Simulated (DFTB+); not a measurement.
Energy and gradient calculation, with input and output: C4H10Si2

C4H10Si2, computed with GFN1-xTB, R-SCC, dispersion built in, COSMO solvent n-hexane (DFTB+ 25.1).

The geometry: force field.

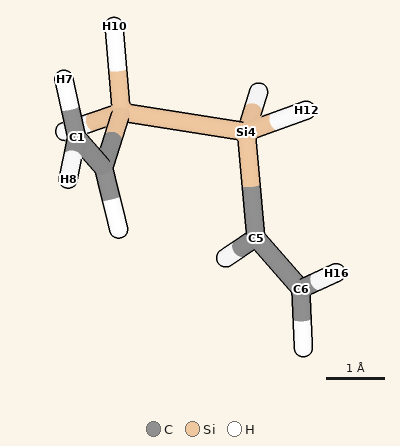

**Figure 1.** The input geometry (stick view, seen at a tilt; atoms are numbered from 1 in the order of the input).

## The input (dftb_in.hsd)
```
Geometry = GenFormat {
  <<< "start.gen"
}

Hamiltonian = xTB {
  Method = "GFN1-xTB"
  Solvation = Cosmo {
    Solvent = fromName {
      "n-hexane"
    }
    RadiiScaling = {
      C = 1.1
      Si = 1.1
      H = 1.1
    }
    AngularGrid = 26
    FreeEnergyShift [kcal/mol] = 0.0
    Solver = DomainDecomposition {
      MaxMoment = 10
      Accuracy = 1e-08
    }
  }
}

Analysis = {
  PrintForces = Yes
}

Options = {
  WriteResultsTag = Yes
}

InputVersion = 25.1
```

## File start.gen
```
16 C
C Si H
   1  1      1.928200     -0.055500     -2.461300
   2  1      0.783200     -0.115200     -1.706100
   3  2      0.412300     -1.441300     -0.497100
   4  2     -0.076200     -0.524300      1.568500
   5  1     -1.638700      0.519800      1.370300
   6  1     -1.672700      1.878800      1.475700
   7  3      2.717100     -0.731900     -2.432000
   8  3      2.027100      0.831100     -3.179200
   9  3      0.007300      0.652100     -1.743900
  10  3      1.651500     -2.304500     -0.312000
  11  3     -0.675300     -2.289500     -0.974900
  12  3      0.989000      0.283500      2.140800
  13  3     -0.504100     -1.595800      2.524000
  14  3     -2.584400     -0.009300      1.216400
  15  3     -2.609900      2.387200      1.363500
  16  3     -0.777300      2.492200      1.691800
```

Launch command:
```bash
dftb+ > output.log
```

## The program's output
```
|  DFTB+ development version (commit: a23bfb2)

Reading input file 'dftb_in.hsd'
Parser version: 14

--------------------------------------------------------------------------------

Processed input in HSD format written to 'dftb_pin.hsd'

Starting initialization...
--------------------------------------------------------------------------------
OpenMP threads:              1
Chosen random seed:          1987771542
Current stacksize:           unlimited
Mode:                        Static calculation
Self consistent charges:     Yes
SCC-tolerance:                 0.100000E-04
Max. scc iterations:                    100
Shell resolved Hubbard:      Yes
Spin polarisation:           No
Nr. of up electrons:            17.000000
Nr. of down electrons:          17.000000
Periodic boundaries:         No
Electronic solver:           Relatively robust
Mixer:                       Broyden mixer
Mixing parameter:                  0.200000
Nr. of chrg. vec. in memory:            100
Max. SCC-cycles:                        100
tblite library version:      0.3.0
-> parametrization:          GFN1-xTB
-> repulsion:                Yes
-> dispersion:               Yes
-> halogen bonding:          Yes
-> electrostatics:           Yes
   -> isotropic:             Yes
   -> anisotropic:           No
   -> third-order:           Yes
Electronic temperature:              0.950045E-03 H      0.258520E-01 eV
Initial charges:             Set automatically (system chrg:   0.000E+00)
Included shells:             C:  s, p
                            Si:  s, p, d
                             H:  s, s2
Solvation:                   conductor like screening model
Dielectric constant:           1.880000E+00
Free energy shift:             0.000000E+00 H      0.000000E+00 eV
Grid points:                   4.160000E+02 total            26 per atom
Solver:                      domain decomposition
SASA model:                  No
Solvated fields rescaled:    Yes
Extra options:
                             Mulliken analysis
                             Force calculation
Force type                   original

--------------------------------------------------------------------------------

***  Geometry step: 0

 iSCC Total electronic   Diff electronic      SCC error
    1   -0.17687468E+02    0.00000000E+00    0.11195565E+01
    2   -0.17694478E+02   -0.17687468E+02    0.84948852E+00
    3   -0.17693025E+02   -0.70098313E-02    0.11817700E+00
    4   -0.17698159E+02    0.14522956E-02    0.31987103E-01
    5   -0.17698334E+02   -0.51338630E-02    0.85737658E-02
    6   -0.17698364E+02   -0.17494313E-03    0.20296993E-02
    7   -0.17698365E+02   -0.29386920E-04    0.78659757E-03
    8   -0.17698365E+02   -0.11257222E-05    0.82971409E-03
    9   -0.17698365E+02    0.14936252E-06    0.40288130E-03
   10   -0.17698365E+02   -0.25017457E-06    0.64472515E-04
   11   -0.17698365E+02   -0.34302790E-07    0.32839317E-04
   12   -0.17698365E+02   -0.59683813E-09    0.28319941E-05

Total Energy:                      -17.4581505738 H         -475.0604 eV
Extrapolated to 0K:                -17.4581505738 H         -475.0604 eV
Total Mermin free energy:          -17.4581505738 H         -475.0604 eV
Force related energy:              -17.4581505738 H         -475.0604 eV

Cavity information written to dftbp.cosmo

--------------------------------------------------------------------------------
--------------------------------------------------------------------------------
SCC                                    +       0.12 ( 89.9%)       0.12 ( 90.4%)
--------------------------------------------------------------------------------
Missing                                +       0.01 ( 10.1%)       0.01 (  9.6%)
Total                                  =       0.13 (100.0%)       0.14 (100.0%)
--------------------------------------------------------------------------------
```

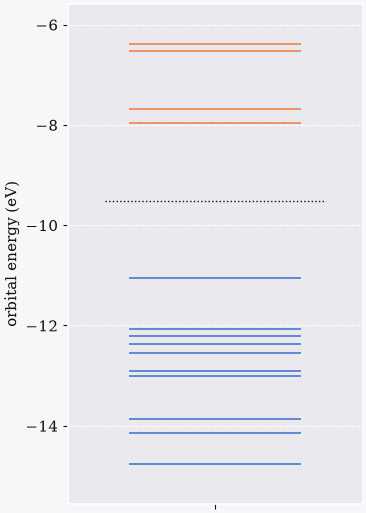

**Figure 2.** Orbital energies near the frontier; the dotted line parts filled from empty levels, and levels within 0.02 eV of each other stand side by side. Highest filled −11.06 eV, lowest empty −7.96 eV, 3.10 eV apart.

## Summary

- outcome: converged
- total energy: −17.458151 hartree
- solvation energy: −0.000603 hartree
- basis functions: 54
- largest force: 4.184 eV/Å
- HOMO: −11.06 eV
- LUMO: −7.96 eV
- dipole moment: 2.37 D
- hardware: 1 thread of Intel Xeon (Emerald Rapids), 144 GiB of memory available, shared host
- peak memory: 0.071 GiB

## Notes

Settings chosen away from the usual ones: angular_grid. These settings are looser than, or depart from, a standard set-up, so the numbers are not reference values for this system.

The DFTB+ run behind this (16 atoms in its input) took 0.18 s (wall time) on one thread of Intel Xeon Platinum 8559C (Emerald Rapids). The machine was shared with other jobs, which can slow a run.
